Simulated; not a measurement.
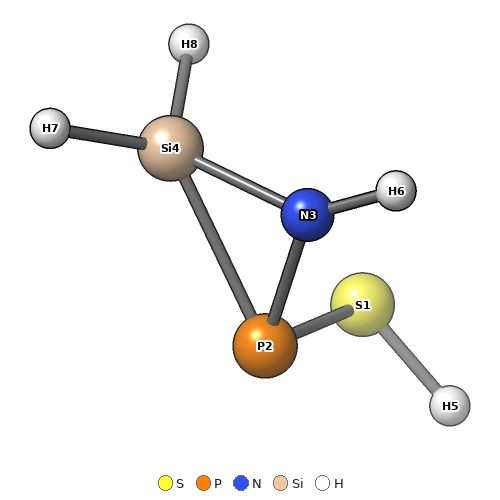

The system is H₄NPSSi (SMILES SP1N[SiH2]1) with the probe HF; the picture shows it without the atoms that are moved over the map. 
- The probe is moved over a plane parallel to the molecule's main plane, 3.26 Å above it.
- The first coordinate is: x of the probe's F atom; the second: y of the probe's F atom.
- Nothing is relaxed (molecule and probe rigid, the probe upright with F nearest the plane).
- The grid has 13 × 11 points.
- Points are written as (first, second).
- All energies are given in kJ/mol relative to molecule and probe far apart, each relaxed in its own basis (no counterpoise correction).
- The calculation used RKS B3LYP-D4/def2-SVPD.

Range: x of the probe's F atom from −4.08 to 4.08 Å; y of the probe's F atom from −3.40 to 3.40 Å.

> What will the energy surface look like?

The lowest grid point is at (−0.68 Å, −2.04 Å), −6.0 kJ/mol from molecule and probe far apart, each relaxed in its own basis (no counterpoise correction). The bottom of the well lies between grid points, at about (−0.93 Å, −2.31 Å), about 0.22 kJ/mol lower on the interpolated surface. There are further wells near (−2.04 Å, 0.68 Å) (1.9 kJ/mol above the lowest at that grid point); (2.72 Å, 1.36 Å) (4.5 kJ/mol above the lowest at that grid point). The highest grid point, (0.00 Å, 0.68 Å), lies 20.5 kJ/mol above the lowest. On the interpolated surface the easiest way out of the lowest well to the well at about (−2.24 Å, 0.62 Å) passes a barrier of about 3.3 kJ/mol, counted from the interpolated bottom of the well. Fitted over the points near the minimum, the curvatures are about 0.027 and 0.056 eV/Å² along the soft and the stiff direction.

```csv
"y of the probe's F atom ↓, x of the probe's F atom →",−4.08,−3.40,−2.72,−2.04,−1.36,−0.68,0.00,0.68,1.36,2.04,2.72,3.40,4.08
3.40,0.1,0.0,−0.3,−0.5,−0.7,−0.7,−0.6,−0.5,−0.7,−0.7,−0.6,−0.4,−0.2
2.72,−0.1,−0.4,−0.8,−1.3,−1.4,−0.8,0.3,0.4,−0.4,−1.0,−1.0,−0.7,−0.3
2.04,−0.5,−1.0,−1.7,−2.3,−1.9,0.7,4.0,3.9,0.9,−1.2,−1.4,−0.8,−0.4
1.36,−1.0,−1.8,−2.8,−3.4,−1.8,4.2,10.9,9.8,3.1,−1.1,−1.5,−0.8,−0.2
0.68,−1.6,−2.6,−3.7,−4.1,−1.4,6.6,14.5,12.2,3.7,−1.0,−1.2,−0.3,0.2
0.00,−2.2,−3.0,−3.5,−3.4,−1.2,4.6,9.6,7.2,1.3,−1.2,−0.5,0.4,0.7
−0.68,−2.6,−2.9,−2.5,−2.2,−1.8,0.1,1.5,0.3,−1.3,−1.0,0.3,1.1,1.3
−1.36,−2.8,−3.0,−2.4,−2.7,−3.7,−3.9,−3.5,−3.0,−2.1,−0.6,0.8,1.4,1.5
−2.04,−2.6,−3.2,−3.5,−4.4,−5.7,−6.0,−5.1,−3.6,−1.8,−0.3,0.9,1.5,1.6
−2.72,−2.1,−2.9,−3.8,−4.9,−5.8,−5.7,−4.5,−2.8,−1.3,0.0,0.9,1.4,1.5
−3.40,−1.5,−2.2,−3.0,−3.7,−4.2,−3.9,−3.0,−1.8,−0.7,0.2,0.9,1.2,1.3
```

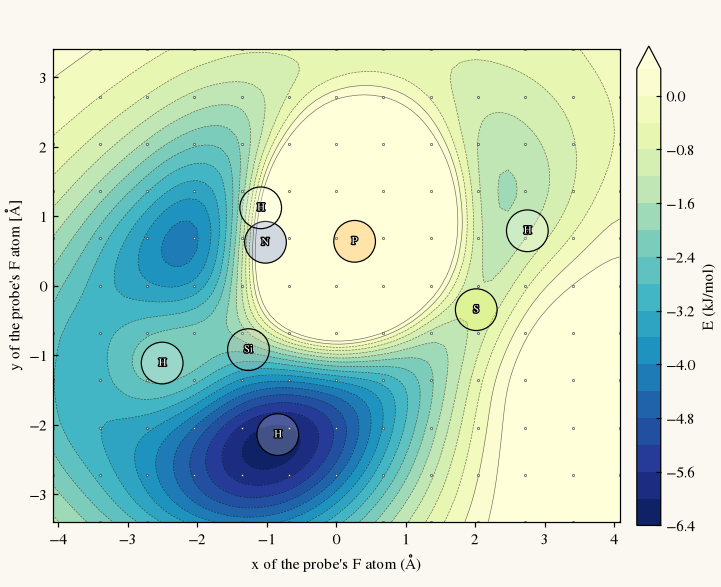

Drawn: filled contours, dots at the grid points, labelled circles for the molecule's atoms, projected on the plane, one colour for all values above the top of the scale. Between grid points the surface is interpolated.

Each point was launched as `dft run input.yaml --threads 1 --pin off --max-ram 2560MiB --backend cpu --events-out ev --progress --plain --runs-dir out`. The whole map (143 points run) took 50 min on 1 thread of Arm Neoverse N1, on a shared host.
